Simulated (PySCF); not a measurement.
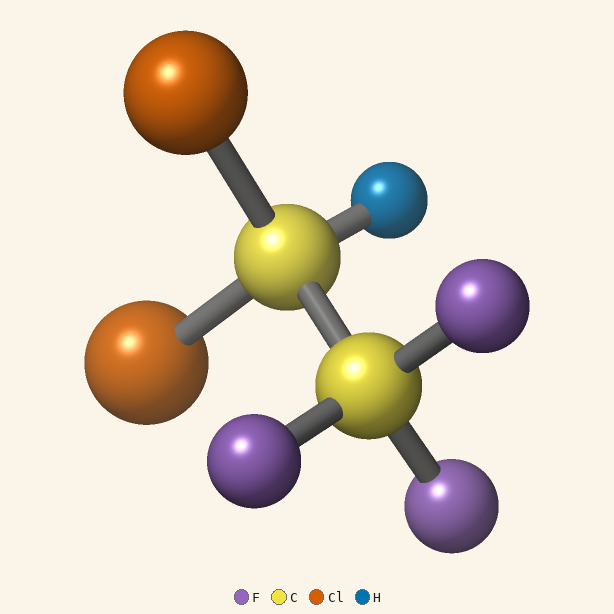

The geometry was computed by an optimisation with PBE0-D3(BJ)/def2-TZVP. No frequency run is at hand to confirm it as a minimum. Method: WP04/pcSseg-2 in chloroform (IEF-PCM) (PySCF 2.14.0).

Q: What is the HOMO–LUMO gap?

A: 7.64 eV.

Q: What is the HOMO energy (Kohn–Sham orbital)?

A: −10.34 eV.

Q: Give the dipole moment at this level.

A: 1.72 D.

Time and hardware: the WP04/pcSseg-2 NMR shielding run behind this took 36 s of wall time on one thread of Intel Xeon Platinum 8375C. Shared host.
